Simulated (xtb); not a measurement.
# Energy and gradient calculation, with input and output: C₃H₃F₂O (charge −1)

- system: C₃H₃F₂O, charge −1, multiplicity 3
- method: GFN2-xTB (xtb 6.7.1)

The geometry is that of the parent species in another charge or spin state. The geometry comes from this level: GFN2-xTB.

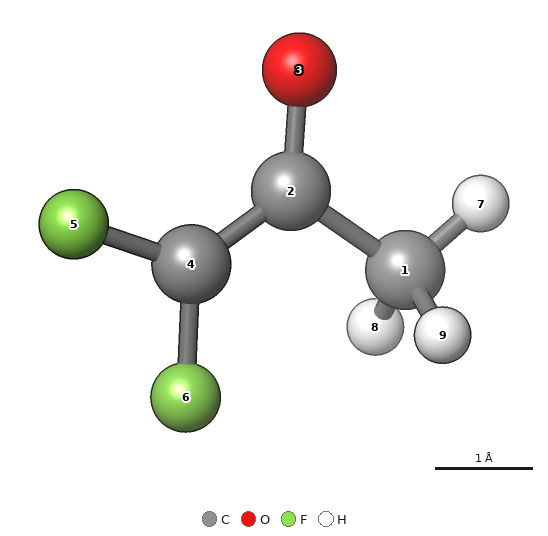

The input geometry (ball-and-stick view, seen at a tilt; atoms are numbered from 1 in the order of the input). Bond lengths as drawn: C–C 1.35 to 1.55 Å, C–F 1.38 to 1.39 Å, C–H 1.09 Å and C–O 1.26 Å.

**The input (in.coord)**
```
$coord angs
    -0.0759100    -0.7754800     0.8409200  C
     0.5964400    -0.0024300    -0.3171000  C
     1.7833500    -0.2790000    -0.6453200  O
    -0.1849500     0.9656400    -0.8456600  C
     0.0872500     1.7902000    -1.9178600  F
    -1.5067000     1.1934700    -0.4733600  F
     0.6248800    -1.5217900     1.2082400  H
    -0.9833600    -1.2706500     0.4963300  H
    -0.3410000    -0.0999600     1.6538100  H
$end
```

**File input.inp**
```
$chrg -1
$spin 2
$end
```

Hardware: 1 thread of Intel Xeon @ 2.50GHz (Skylake/Cascade Lake), 64 GiB of memory available, shared host.

Command:
```bash
xtb in.coord --json --grad --gfn 2 --input input.inp | tee out.txt
```

**The program's output**
```
* xtb version 6.7.1
   ID    Z sym.   atoms
    1    6 C      1, 2, 4
    2    8 O      3
    3    9 F      5, 6
    4    1 H      7-9

           -------------------------------------------------
          |                Calculation Setup                |
           -------------------------------------------------

          program call               : xtb in.coord --json --grad --gfn 2 --input input.inp
          coordinate file            : in.coord
          omp threads                :                     1

           -------------------------------------------------
          |                 G F N 2 - x T B                 |
           -------------------------------------------------

      * Hamiltonian:
        H0-scaling (s, p, d)           1.850000    2.230000    2.230000
        zeta-weighting                 0.500000
      * Dispersion:
        s8                             2.700000
        a1                             0.520000
        a2                             5.000000
        s9                             5.000000
      * Repulsion:
        kExp                           1.500000    1.000000
        rExp                           1.000000
      * Coulomb:
        alpha                          2.000000
        third order                    shell-resolved
        anisotropic                    true
        a3                             3.000000
        a5                             4.000000
        cn-shift                       1.200000
        cn-exp                         4.000000
        max-rad                        5.000000

          ...................................................
          :                      SETUP                      :
          :.................................................:
          :  # basis functions                  27          :
          :  # atomic orbitals                  27          :
          :  # shells                           15          :
          :  # electrons                        36          :
          :  max. iterations                   250          :
          :  Hamiltonian                  GFN2-xTB          :
          :  restarted?                      false          :
          :  GBSA solvation                  false          :
          :  PC potential                    false          :
          :  electronic temp.          300.0000000     K    :
          :  accuracy                    1.0000000          :
          :  -> integral cutoff          0.2500000E+02      :
          :  -> integral neglect         0.1000000E-07      :
          :  -> SCF convergence          0.1000000E-05 Eh   :
          :  -> wf. convergence          0.1000000E-03 e    :
          :  Broyden damping             0.4000000          :
          :  net charge                         -1          :
          :  unpaired electrons                  2          :
          ...................................................

 iter      E             dE          RMSdq      gap      omega  full diag
   1    -21.5846866 -0.215847E+02  0.404E+00    4.92       0.0  T
   2    -21.6324481 -0.477616E-01  0.192E+00    4.11       1.0  T
   3    -21.6346219 -0.217377E-02  0.112E+00    3.89       1.0  T
   4    -21.6346100  0.119664E-04  0.312E-01    3.75       1.0  T
   5    -21.6351446 -0.534666E-03  0.152E-01    3.87       1.0  T
   6    -21.6352739 -0.129245E-03  0.591E-02    3.85       1.0  T
   7    -21.6352777 -0.381026E-05  0.137E-02    3.85       2.4  T
   8    -21.6352775  0.135336E-06  0.785E-03    3.86       4.2  T
   9    -21.6352778 -0.244293E-06  0.125E-03    3.85      26.7  T
  10    -21.6352778 -0.325891E-08  0.639E-04    3.85      52.2  T
  11    -21.6352778 -0.204985E-08  0.192E-04    3.85     173.9  T

   *** convergence criteria satisfied after 11 iterations ***

         #    Occupation            Energy/Eh            Energy/eV
      -------------------------------------------------------------
         1        2.0000           -0.6472269             -17.6119
       ...           ...                  ...                  ...
        13        2.0000           -0.3097910              -8.4298
        14        2.0000           -0.2856494              -7.7729
        15        2.0000           -0.2700009              -7.3471
        16        2.0000           -0.2510301              -6.8309
        17        1.9998           -0.1690879              -4.6011
        18        1.0002           -0.1523840              -4.1466
        19        1.0000            0.0479555               1.3049 (HOMO)
        20                          0.1895921               5.1591 (LUMO)
        21                          0.1990765               5.4171
        22                          0.3345609               9.1039
        23                          0.3552098               9.6658
        24                          0.3916181              10.6565
       ...                                ...                  ...
        27                          0.8437171              22.9587
      -------------------------------------------------------------
                  HL-Gap            0.1416366 Eh            3.8541 eV
             Fermi-level           -0.0209811 Eh           -0.5709 eV

 transition dipole moment (au) for excitation:          18          19
     X       Y       Z
   1.0562  -0.8818   0.2772  total (au/Debye):    1.404   3.568
 dE (eV)             :    5.452
 oscillator strength :  0.37209E+00

 SCC (total)                   0 d,  0 h,  0 min,  0.007 sec
 SCC setup                      ...        0 min,  0.000 sec (  1.149%)
 Dispersion                     ...        0 min,  0.000 sec (  0.734%)
 classical contributions        ...        0 min,  0.000 sec (  0.225%)
 integral evaluation            ...        0 min,  0.001 sec ( 11.053%)
 iterations                     ...        0 min,  0.003 sec ( 46.397%)
 molecular gradient             ...        0 min,  0.002 sec ( 25.305%)
 printout                       ...        0 min,  0.001 sec ( 14.988%)

         :::::::::::::::::::::::::::::::::::::::::::::::::::::
         ::                     SUMMARY                     ::
         :::::::::::::::::::::::::::::::::::::::::::::::::::::
         :: total energy             -21.490639239447 Eh    ::
         :: gradient norm              0.234550323946 Eh/a0 ::
         :: HOMO-LUMO gap              3.854128237283 eV    ::
         ::.................................................::
         :: SCC energy               -21.635276117119 Eh    ::
         :: -> isotropic ES            0.169036519097 Eh    ::
         :: -> anisotropic ES          0.001529527141 Eh    ::
         :: -> anisotropic XC         -0.007183687537 Eh    ::
         :: -> dispersion             -0.004984296148 Eh    ::
         :: repulsion energy           0.144636877671 Eh    ::
         :: add. restraining           0.000000000000 Eh    ::
         :: total charge              -1.000000000000 e     ::
         :::::::::::::::::::::::::::::::::::::::::::::::::::::

           -------------------------------------------------
          |                Property Printout                |
           -------------------------------------------------

    * Orbital Energies and Occupations

         #    Occupation            Energy/Eh            Energy/eV
      -------------------------------------------------------------
         1        2.0000           -0.6472269             -17.6119
       ...           ...                  ...                  ...
         7        2.0000           -0.3813645             -10.3775
         8        2.0000           -0.3637837              -9.8991
         9        2.0000           -0.3349986              -9.1158
        10        2.0000           -0.3288937              -8.9497
        11        2.0000           -0.3206510              -8.7254
        12        2.0000           -0.3107034              -8.4547
        13        2.0000           -0.3097910              -8.4298
        14        2.0000           -0.2856494              -7.7729
        15        2.0000           -0.2700009              -7.3471
        16        2.0000           -0.2510301              -6.8309
        17        1.9998           -0.1690879              -4.6011
        18        1.0002           -0.1523840              -4.1466
        19        1.0000            0.0479555               1.3049 (HOMO)
        20                          0.1895921               5.1591 (LUMO)
        21                          0.1990765               5.4171
        22                          0.3345609               9.1039
        23                          0.3552098               9.6658
        24                          0.3916181              10.6565
        25                          0.4118890              11.2081
        26                          0.6599823              17.9590
        27                          0.8437171              22.9587
      -------------------------------------------------------------
                  HL-Gap            0.1416366 Eh            3.8541 eV
             Fermi-level           -0.0209811 Eh           -0.5709 eV

     #   Z          covCN         q      C6AA      α(0)
     1   6 C        3.759    -0.094    22.340     6.738
     2   6 C        2.809     0.018    27.589     8.605
     3   8 O        0.857    -0.560    25.155     6.724
     4   6 C        2.558     0.208    23.649     7.949
     5   9 F        0.783    -0.256    11.828     4.062
     6   9 F        0.783    -0.279    12.084     4.106
     7   1 H        0.925     0.005     2.975     2.697
     8   1 H        0.925    -0.021     3.453     2.906
     9   1 H        0.925    -0.021     3.452     2.906

 Mol. C6AA /au·bohr⁶  :       1024.030612
 Mol. C8AA /au·bohr⁸  :      22186.079757
 Mol. α(0) /au        :         46.695028

Wiberg/Mayer (AO) data.
largest (>0.10) Wiberg bond orders for each atom

 ---------------------------------------------------------------------------
     #   Z sym  total        # sym  WBO       # sym  WBO       # sym  WBO
 ---------------------------------------------------------------------------
     1   6 C    3.985 --     7 H    0.992     8 H    0.977     9 H    0.974
                             2 C    0.954
     2   6 C    3.456 --     3 O    1.404     4 C    1.043     1 C    0.954
     3   8 O    1.662 --     2 C    1.404     4 C    0.128
     4   6 C    3.129 --     2 C    1.043     5 F    0.977     6 F    0.952
                             3 O    0.128
     5   9 F    1.077 --     4 C    0.977
     6   9 F    1.047 --     4 C    0.952
     7   1 H    1.000 --     1 C    0.992
     8   1 H    0.999 --     1 C    0.977
     9   1 H    0.999 --     1 C    0.974
 ---------------------------------------------------------------------------

Topologies differ in total number of bonds
Writing topology from bond orders to xtbtopo.mol

molecular dipole:
                 x           y           z       tot (Debye)
 q only:       -1.115      -0.642       1.293
   full:       -1.425      -0.647       1.382       5.306
molecular quadrupole (traceless):
                xx          xy          yy          xz          yz          zz
 q only:       -4.452       3.567       2.392       2.942       4.470       2.060
  q+dip:       -6.419       4.040       3.471       4.416       4.771       2.948
   full:       -6.161       4.126       3.189       4.132       4.797       2.973

           -------------------------------------------------
          | TOTAL ENERGY              -21.490639239447 Eh   |
          | GRADIENT NORM               0.234550323946 Eh/α |
          | HOMO-LUMO GAP               3.854128237283 eV   |
           -------------------------------------------------

------------------------------------------------------------------------
------------------------------------------------------------------------
 total:
 *  cpu-time:     0 d,  0 h,  0 min,  0.018 sec
 * ratio c/w:     0.999 speedup
 SCF:
 *  cpu-time:     0 d,  0 h,  0 min,  0.007 sec
 * ratio c/w:     1.000 speedup
```

**Standard error**
```
normal termination of xtb
```

**Key numbers**

- outcome: converged
- electrons treated: 36
- total energy: −21.490639 hartree
- dispersion energy: −0.004984 hartree
- basis functions: 27
- largest force: 8.213 eV/Å
- peak memory: 0.07 GiB
